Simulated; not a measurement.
The calculation's input:

```
crystal:
  periodic: [false, false, false]
  atoms:
    - { symbol: Si, position_ang: [0.0, 0.0, 0.0] }
    - { symbol: O, position_ang: [0.0, 0.0, 2.03] }
    - { symbol: H, position_ang: [-0.9095, -0.2814, 2.3671] }
    - { symbol: O, position_ang: [1.5842, 0.0, -0.5594] }
    - { symbol: H, position_ang: [1.9006, -0.9521, -0.6761] }
    - { symbol: H, position_ang: [-0.6877, 1.1914, -0.4862] }
    - { symbol: H, position_ang: [-0.6877, -1.1914, -0.4862] }
    - { symbol: H, position_ang: [0.923, 1.392, 0.555] }
    - { symbol: H, position_ang: [0.7233, 1.0908, 1.4744] }
basis:
  gaussian: { orbitals: def2-TZVP }
hamiltonian:
  xc: pbe
  dispersion: d4
relax:
  f_tol: 0.15
  max_steps: 25
  restrain:
    - { distance: [0, 7], at: 1.46, k: 30.0 }
    - { distance: [8, 1], at: 1.01, k: 30.0 }
    - { distance: [0, 1], at: 2.88, k: 30.0 }
    - { distance: [8, 7], at: 1.86, k: 30.0 }
output:
  orbitals: {}
```

Launched as:

```sh
dft run input.yaml --threads 4 --pin off --max-ram 5120MiB --backend cpu --events-out ev --progress --plain --runs-dir out
```

The fields are those of the run's last geometry, not of the input's.

Not at a stationary point (largest force 0.7 eV/Å).

Method: RKS PBE-D4/def2-TZVP.

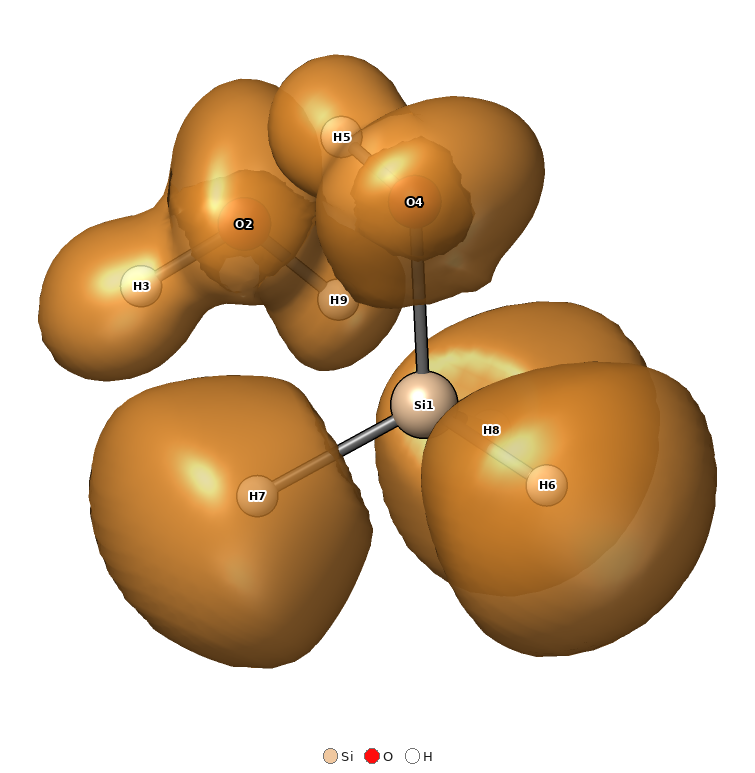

H$_{4}$OSi···H$_{2}$O. Isosurface of the electron localisation function at 0.75 (orange), seen at an oblique angle. Core shells and regions of very low density are left out.

What do the ELF domains correspond to?

The ELF exceeds this value in three regions around hydrogen nuclei and two joined regions spread over several atoms (H, O), in which their bonds and any lone pairs are merged.

Values along some short contacts:
Si1···H9 (2.59 Å): the ELF dips to about 0.10 between them. Si–O (1.66 Å): the ELF peaks at about 0.85 between the atoms: a polar covalent bond.

Timing: the PBE-D4/def2-TZVP relaxation behind this (9 atoms in its input) needed 22 s of wall time on 4 threads of Arm Neoverse V1, with a peak memory of 0.21 GiB. The host was shared, and the program was a development build.
